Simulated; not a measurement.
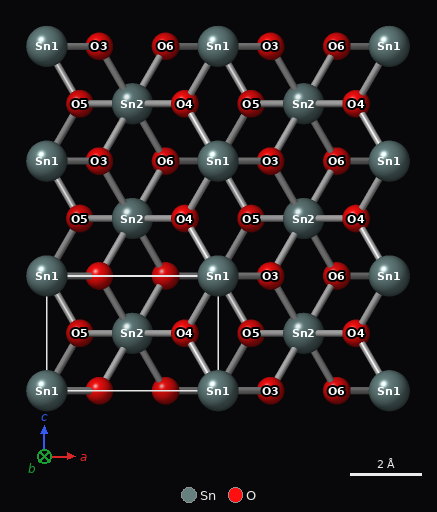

This is the input geometry for a relaxation of crystalline SnO$_{2}$ (built on the rutile type). Style: ball-and-stick. Shown: the cell of the calculation, repeated 2 × 1 × 3 with one cell outlined, along the b axis.

Method: DFT r2SCAN, scalar-relativistic, plane waves, PAW.

Input file:
```yaml
crystal:
  lattice:
    - [4.8287606639, 0.0, 0.0]
    - [0.0, 4.8287606639, 0.0]
    - [0.0, 0.0, 3.2368835314]
  atoms:
    - { symbol: Sn, position: [0.0, 0.0, 0.0] }
    - { symbol: Sn, position: [0.5, 0.5, 0.5] }
    - { symbol: O, position: [0.3065877476, 0.3065877476, 0.0] }
    - { symbol: O, position: [0.8065877476, 0.1934122524, 0.5] }
    - { symbol: O, position: [0.1934122524, 0.8065877476, 0.5] }
    - { symbol: O, position: [0.6934122524, 0.6934122524, 0.0] }
basis:
  ecutwfc: 500
  ecutrho_ratio: 4
kpoints:
  mp_grid: { grid: [6, 6, 10] }
hamiltonian:
  xc: r2scan
scf:
  occupations: { method: gaussian, width: 0.05 }
output:
  forces: true
  stress: true
  eigenvalues: true
relax:
  f_tol: 0.02
  max_steps: 40
  cell: { stress_tol: 0.2, fix: [volume] }
```

Command:
```bash
dft run input.yaml --threads 4 --pin off --max-ram 7168MiB --backend cpu --events-out ev --progress --plain --runs-dir out
```

> Predict the outcome.

The energy falls by 1.7 meV per cell of the calculation in 2 accepted moves (3 points after the start). The largest force component goes from 0.028 to 0.011 eV/Å. The pressure goes from −7.61 to −7.24 GPa. At 1 point the geometry stayed and the basis and grid were re-selected for the new cell (energy shift of less than 0.05 meV per cell of the calculation at most each time). No atom moves by more than 0.005 Å relative to the cell. The drawn cell changes at constant volume: a = b 4.829 → 4.840 Å (+0.2 %), c 3.237 → 3.221 Å (−0.5 %). Among the contacts that change: Sn1–O3 2.094 → 2.101 Å, Sn1–O4 2.089 → 2.083 Å. The space group stays P4_2/mnm (No. 136). Cost: 14 s on 4 threads of Intel(R) Xeon(R) Platinum 8488C (Sapphire Rapids), on a shared host, peak memory 0.68 GiB.

Step by step:

| step | E − E(0), meV/atom | largest force component, eV/Å | pressure, GPa | note |
| --- | --- | --- | --- | --- |
| 0 | 0.00 | 0.0278 | -7.61 |  |
| 1 | -0.14 | 0.0661 | -7.42 |  |
| 2 | -0.29 | 0.0105 | -7.24 |  |
| 3 | -0.28 | 0.0106 | -7.24 | same geometry, new basis |

Final geometry:

```xyz
6
Lattice="4.8404 0.0000 0.0000 0.0000 4.8404 0.0000 0.0000 0.0000 3.2214" Properties=species:S:1:pos:R:3 pbc="T T T"
Sn    4.8404    4.8404    0.0000
Sn    2.4202    2.4202    1.6107
O     1.4857    1.4857    0.0000
O     3.9059    0.9345    1.6107
O     0.9345    3.9059    1.6107
O     3.3547    3.3547    0.0000
```
